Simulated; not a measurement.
```csv
atom,x (Å),y (Å),z (Å)
C,-0.4349,-0.3023,-0.2405
C,-1.5068,0.4639,-0.5499
Si,0.0613,-1.7106,0.8689
Si,-0.0610,0.9718,-1.5462
H,1.1802,-1.2530,1.7455
H,-1.0660,-2.1936,1.7252
H,0.5471,-2.8374,0.0181
H,-2.5464,0.4990,-0.2009
```

Geometry: r2SCAN-D4/def2-SVP.

Level of theory: isolated molecule in a Gaussian basis; Kohn-Sham density functional theory, functional PBE0.

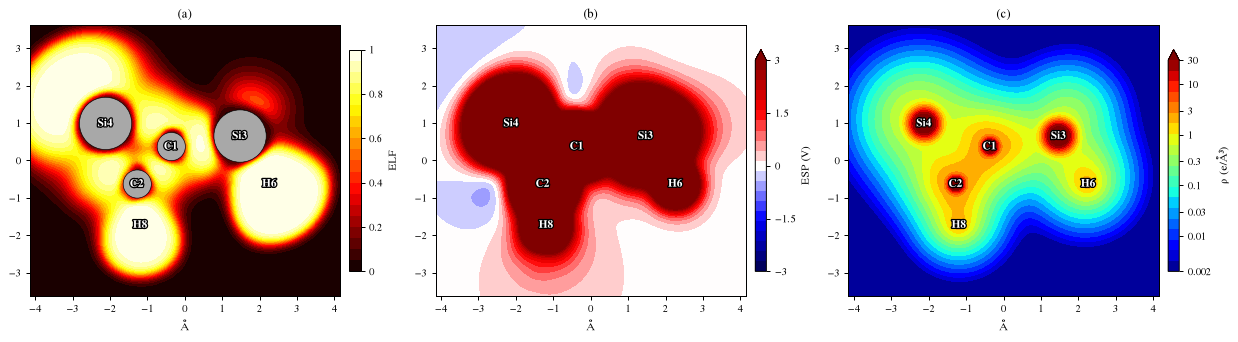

C2H4Si2 (SMILES [SiH3]C1=[Si]=C1). (a) electron localisation function; (b) molecular electrostatic potential; (c) electron density on the plane of atoms C1, C2 and Si4. Grey discs cover the atomic cores in the ELF map.

Q: What do the fields say about this system?

A: The section cuts through C, Si and H sites.
C–C (1.35 Å): ρ at the midpoint is about 2.2 e/Å³; the ELF peaks at about 0.90 between the atoms; localised, covalent bonding.
C–Si (1.83 Å): ρ is about 0.88 e/Å³ halfway; the ELF peaks at about 0.80 between the atoms: a shared electron pair.
C–H (1.10 Å): ρ is about 2 e/Å³ halfway; the ELF climbs to about 1 towards the hydrogen, as it does in any bond to H; an ordinary covalent bond to hydrogen.
Si–H (1.50 Å): the density is about 0.79 e/Å³ at the midpoint; the ELF climbs to about 1 towards the hydrogen.
The ELF also peaks beside Si4, away from the bonds: lone-pair regions.
Outside the dense part of the molecule the potential is most negative (−0.5 V) near C2.

Cost: the run behind this (8 atoms in its input) took 9.9 s (wall time) on 2 threads of Intel Xeon at 2.5 GHz (Skylake/Cascade Lake). Command: `dft run input.yaml --threads 2 --pin off --max-ram 4350MiB --events-out events.jsonl --progress --plain --runs-dir runs`. The host was shared, and the program was a development build.
